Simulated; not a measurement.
## AlAs: single-point calculation

The run: single-point calculation of AlAs (P6₃/mmc, 4 atoms in the cell). Method and program: DFT, PBE, all-electron LAPW, scalar-relativistic, no spin polarisation.

It belongs to a series of runs on one base structure; here: NiAs relaxed under pressure, LAPW.

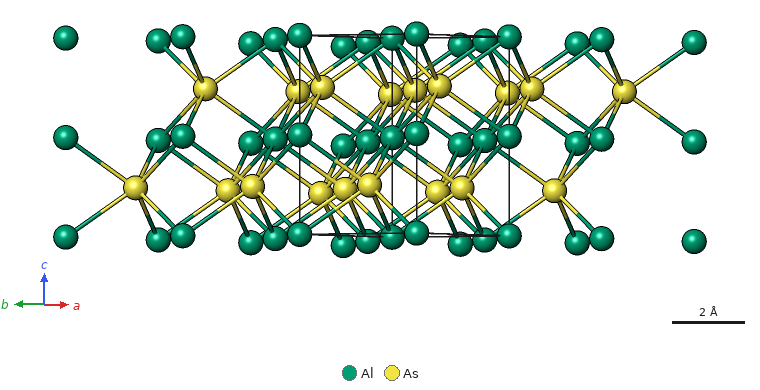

*The input geometry (ball-and-stick view of the cell of the calculation, repeated 3 × 3 × 1, seen at an oblique angle).*

Input
```yaml
crystal:
  lattice:
    - [3.466833099, 0.0, 0.0]
    - [-1.7334165495, 3.0023655344, 0.0]
    - [0.0, 0.0, 5.5941900211]
  atoms:
    - { symbol: Al, position: [0.0, 0.0, 0.0] }
    - { symbol: Al, position: [0.0, 0.0, 0.5] }
    - { symbol: As, position: [0.3333333333, 0.6666666667, 0.25] }
    - { symbol: As, position: [0.6666666667, 0.3333333333, 0.75] }
kpoints:
  mp_grid: { grid: [11, 11, 6] }
scf:
  occupations: { method: fermi_dirac, width: 0.05 }
hamiltonian:
  xc: pbe
  pseudopotentials: { kind: all_electron, lapw: { basis_error: 0.0005 } }
output:
  forces: true
  stress: true
  eigenvalues: true
  populations: true
```

Command:
```bash
dft run input.yaml --threads 1 --pin off --max-ram 3584MiB --backend cpu --events-out ev --progress --plain --runs-dir out
```

What the program printed
```
Al: projections on atomic orbitals take those of the free atom 1s2 2s2 2p6 3s2 3p1, of charge +0.00 (hamiltonian.pseudopotentials.projection_atoms)
As: projections on atomic orbitals take those of the free atom 1s2 2s2 2p6 3s2 3p6 3d10 4s2 4p3, of charge +0.00 (hamiltonian.pseudopotentials.projection_atoms)
LAPW: plane waves up to 8.630 Å⁻¹, error target 5.0e-4 eV per atom; small_component_spin mean_spin; Al in spheres of 1.138 Å, 11 of its electrons in bands, Dirac shells []; As in spheres of 1.304 Å, 23 of its electrons in bands, Dirac shells [] (how accurate: hamiltonian.pseudopotentials.lapw.basis_error, Limitations)
Engine: dft, x86_64-unknown-linux-gnu
Pseudopotentials: kind: all_electron
Pseudopotential: Al, LAPW, valence charge 11, lapw/all_electron/scalar/gaussian/Al, Koelling and Harmon's equation, gaussian nucleus
Pseudopotential: As, LAPW, valence charge 23, lapw/all_electron/scalar/gaussian/As, Koelling and Harmon's equation, gaussian nucleus
Functional definition: PBE
  parameter kappa = 0.804
  parameter beta = 0.06672455060314922
  exchange = pbe_x(kappa = kappa, mu = beta*pi^2/3)
  correlation = pbe_c(beta = beta)
Crystal: 4 atoms, lattice volume = 58.228 Å³
Basis set: ecut = 283.7770196559117 eV, 615 PW (Γ), exchange–correlation at level 2
Bands: 41, of which v1, the nominal top of the filled ones, is band 34 counted from 1 (33 counted from 0)
Symmetry: 24 space group operations
Space group: P63/mmc (ITA 194), of the structure as read, at distance tolerance 3.9e-5 Å
k-points: 64 of 726
Non-local potential: Al, projectors of the file, none
Non-local potential: As, projectors of the file, none
Initial density: superposition of atomic densities (chi_scale 0.1, normalization cell, long waves kept (reshape's long-wave potential 0.00 eV rms))
Initial wavefunctions: plane waves of lowest kinetic energy (no species holds an atomic orbital)
Functional: x = pbe(κ = 0.804, μ = 0.2195149727645171), c = pbe(β = 0.06672455060314922)
iter 1 solved again at ethr=1.20e-3 eV; its pass at ethr=1.00e-1 eV (dr2=8.15e-1 eV) is discarded
SCF iter   1: F=—  HF=-136262.736306 eV  |F-HF|=—  |Δ(HF+E_count)|=         —  Δρ=3.47e-2  dr2=8.16e-1  ethr=1.20e-3  ⟨swp⟩=2.0  Hψ=17247  notcnv=0
preconditioner: auto → Kerker (q_TF=auto, 2.800 Å⁻¹)  [metal: Δε(μ)=0.058 eV  Ē_g=11.372 eV  σ=0.050 eV  W_gap=0.28  n_scr=22 (ndim 8)  ℏωp=19.5 eV  f_vac=0.000  D(μ)=0.65/eV (n_scr^D=2)]
SCF iter   2: F=—  HF=-136262.587640 eV  |F-HF|=—  |Δ(HF+E_count)|=   1.49e-1  Δρ=2.34e-2  dr2=3.99e-1  ethr=1.20e-3  ⟨swp⟩=2.0  Hψ=8000  notcnv=0
SCF iter   3: F=—  HF=-136262.510329 eV  |F-HF|=—  |Δ(HF+E_count)|=   7.73e-2  Δρ=7.03e-3  dr2=4.27e-2  ethr=5.87e-4  ⟨swp⟩=2.0  Hψ=7994  notcnv=0
SCF iter   4: F=—  HF=-136262.518088 eV  |F-HF|=—  |Δ(HF+E_count)|=         —  Δρ=3.74e-3  dr2=1.31e-2  ethr=6.29e-5  ⟨swp⟩=2.0  Hψ=7551  notcnv=0
the basis was enlarged: its passes take 439.7 KiB over the memory plan, 1 of 1 planned eigensolver slots
iter 5 solved again at ethr=9.26e-7 eV; its pass at ethr=1.92e-5 eV (dr2=6.30e-4 eV) is discarded
SCF iter   5: F=—  HF=-136262.505466 eV  |F-HF|=—  |Δ(HF+E_count)|=   1.26e-2  Δρ=1.16e-3  dr2=6.30e-4  ethr=9.26e-7  ⟨swp⟩=2.0  Hψ=12937  notcnv=0
SCF iter   6: F=—  HF=-136262.505637 eV  |F-HF|=—  |Δ(HF+E_count)|=   1.70e-4  Δρ=5.03e-4  dr2=1.20e-4  ethr=9.26e-7  ⟨swp⟩=2.2  Hψ=7570  notcnv=0
SCF iter   7: F=—  HF=-136262.505701 eV  |F-HF|=—  |Δ(HF+E_count)|=   6.43e-5  Δρ=7.40e-5  dr2=3.86e-6  ethr=1.77e-7  ⟨swp⟩=3.0  Hψ=7986  notcnv=0
SCF iter   8: F=—  HF=-136262.505702 eV  |F-HF|=—  |Δ(HF+E_count)|=   3.98e-7  Δρ=2.77e-5  dr2=5.72e-7  ethr=5.68e-9  ⟨swp⟩=2.8  Hψ=7691  notcnv=0
SCF iter   9: F=-136262.505701 eV  HF=-136262.505701 eV  |F-HF|=2.94e-9  |Δ(HF+E_count)|=   5.93e-8  Δρ=5.04e-6  dr2=1.77e-8  ethr=8.41e-10  ⟨swp⟩=2.1  Hψ=7565  notcnv=0
SCF 1 converged in 9 iterations: F = -136262.505701 eV  dr2 = 1.77e-8
the search or the solves at the SCF's close seem to have found levels that the self-consistency loop had missed (the run counts 1). By its estimate they hold under 1e-12 electrons; where the run keeps them, the occupations were computed again with them
SCF converged after 9 iterations
Free energy (F): -136262.505701 eV
Harris-Foulkes:  -136262.505701 eV  (|F-HF|=2.94e-9)
Internal energy: -136262.501986 eV  (E = F + TS)
E sigma→0 (E₀):  -136262.503844 eV
Entropy (-TS):   -0.003716 eV (-0.929 meV/atom)
Fermi energy:    14.528384 eV
--- Per-component energies (eV) ---
  E_band       = -3284.302794
  E_kinetic    = 139070.691842
  E_xc         = -5588.465790
  E_electrostatic = -269744.728038  (all electrons and nuclei)
  E_smearing   = -0.003716  (= −TS)
  E_closure    = 0.000000  (closes the sum)
  E_atoms      = -136246.083673  (free atoms, spherical and without spin; not in F)
  Σ components = -136262.505701   (vs F -136262.505701, Δ=0.00e0)
  Basis errors (estimates in eV, not in F): energy 1.8e-4 per atom: plane waves 1.6e-4 (9.0e-5 summed), levels above the bands 2.1e-58, relativity 1.9e-8, radial functions 2.0e-5, core shells 2.1e-11; eigenvalues (radial functions only) 8.4e-7; not estimated: angular momenta, meshes, grids; target (lapw.basis_error) 5.0e-4; muffin-tin radii Al 1.138 Å, As 1.304 Å
--- Forces (eV/Å), atoms counted from 1 ---
  atom   1  Al     0.00000000    -0.00000000     0.00000000
  atom   2  Al     0.00000000     0.00000000     0.00000000
  atom   3  As     0.00000000    -0.00000000     0.00000000
  atom   4  As     0.00000000     0.00000000     0.00000000
  max |Σ_I F_I| component: 2.31e-18 eV/Å
--- Stress (GPa, compression-positive) ---
       33.970337       0.000000       0.000000
        0.000000      33.970337       0.000000
        0.000000       0.000000      33.994440
  P = ⅓ Tr σ = 33.9784 GPa (339.784 kbar)
--- Band table (eV; the first three rows and the last of 64) ---
  k-point 0: bands = ["-170.2080", "-170.2080", "-113.5898", "-113.5898", "-113.5804", "-113.5804", "-113.5804", "-113.5804", "-89.0522", "-89.0509", "-50.5265", "-50.5152", "-50.5152", "-50.5138", "-50.5138", "-50.5103", "-20.6697", "-20.6697", "-20.6621", "-20.6621", "-20.6569", "-20.6556", "-20.6556", "-20.6552", "-20.6552", "-20.6549", "-0.6691", "2.4733", "5.8523", "13.9225", "13.9225", "14.3458", "14.3458", "15.2809", "17.7507", "17.7993", "19.9185", "20.2663", "20.2663", "20.9290", "20.9290"]
  k-point 1: bands = ["-170.2080", "-170.2080", "-113.5898", "-113.5898", "-113.5804", "-113.5804", "-113.5804", "-113.5804", "-89.0521", "-89.0510", "-50.5254", "-50.5151", "-50.5151", "-50.5139", "-50.5139", "-50.5114", "-20.6693", "-20.6693", "-20.6628", "-20.6628", "-20.6567", "-20.6554", "-20.6554", "-20.6551", "-20.6551", "-20.6550", "-0.5481", "2.0112", "6.5462", "13.9754", "13.9754", "14.1328", "14.3489", "14.3489", "17.7878", "17.8305", "19.6957", "19.6957", "19.8555", "19.8555", "21.0580"]
  k-point 2: bands = ["-170.2080", "-170.2080", "-113.5898", "-113.5898", "-113.5804", "-113.5804", "-113.5804", "-113.5804", "-89.0519", "-89.0512", "-50.5225", "-50.5148", "-50.5148", "-50.5144", "-50.5141", "-50.5141", "-20.6681", "-20.6681", "-20.6644", "-20.6644", "-20.6563", "-20.6553", "-20.6552", "-20.6552", "-20.6549", "-20.6549", "-0.1887", "1.1698", "8.0771", "12.0694", "14.1083", "14.1083", "14.3328", "14.3328", "17.8682", "17.8938", "19.0565", "19.0565", "19.1346", "19.1346", "22.3118"]
  k-point 63: bands = ["-170.2080", "-170.2080", "-113.5898", "-113.5898", "-113.5804", "-113.5804", "-113.5804", "-113.5804", "-89.0515", "-89.0515", "-50.5182", "-50.5182", "-50.5156", "-50.5156", "-50.5153", "-50.5153", "-20.6699", "-20.6699", "-20.6685", "-20.6685", "-20.6523", "-20.6523", "-20.6492", "-20.6492", "-20.6489", "-20.6489", "3.3191", "3.3191", "6.9890", "6.9890", "8.3159", "8.3159", "13.7633", "13.7633", "16.8685", "16.8685", "17.9198", "17.9198", "21.6981", "21.6981", "24.0681"]
--- Löwdin populations: 4 sites ---
  site symbol       q [e]
     0     Al     12.6810
     1     Al     12.6810
     2     As     33.2278
     3     As     33.2278
  spilling = 0.001982 (of n_electrons = 92.000000)
```

File populations.tsv
```
# site	symbol	l	j	q
# orbitals = lowdin
# n_electrons = 92.000000
# spilling = 0.001982
# projection_atom_Al: 1s2 2s2 2p6 3s2 3p1
# projection_atom_As: 1s2 2s2 2p6 3s2 3p6 3d10 4s2 4p3
0	Al	0_1S	-	1.999789
0	Al	0_2S	-	1.981453
0	Al	0_3S	-	0.785010
0	Al	1_2P	-	5.993264
0	Al	1_3P	-	1.921508
1	Al	0_1S	-	1.999789
1	Al	0_2S	-	1.981453
1	Al	0_3S	-	0.785010
1	Al	1_2P	-	5.993264
1	Al	1_3P	-	1.921508
2	As	0_1S	-	1.999981
2	As	0_2S	-	1.999079
2	As	0_3S	-	1.980651
2	As	0_4S	-	1.406118
2	As	1_2P	-	5.999983
2	As	1_3P	-	5.995001
2	As	1_4P	-	3.851117
2	As	2_3D	-	9.995895
3	As	0_1S	-	1.999981
3	As	0_2S	-	1.999079
3	As	0_3S	-	1.980651
3	As	0_4S	-	1.406118
3	As	1_2P	-	5.999983
3	As	1_3P	-	5.995001
3	As	1_4P	-	3.851117
3	As	2_3D	-	9.995895
```

Key numbers

```tsv
quantity	value
outcome	converged
space group (tolerance 0.01 Å)	P6₃/mmc (194)
electrons in bands (core shells apart)	68
free energy	−136262.5057 eV
Fermi energy	14.528 eV
pressure	33.98 GPa
largest force (length of the vector)	under 0.001 eV/Å
hardware	1 thread of Intel Xeon (Sapphire Rapids), 64 GiB of memory available, shared host
wall time	32 s
peak memory	0.6 GiB
```

Remarks

The cell is under a pressure of 34 GPa at this level, so it is not at its equilibrium volume.
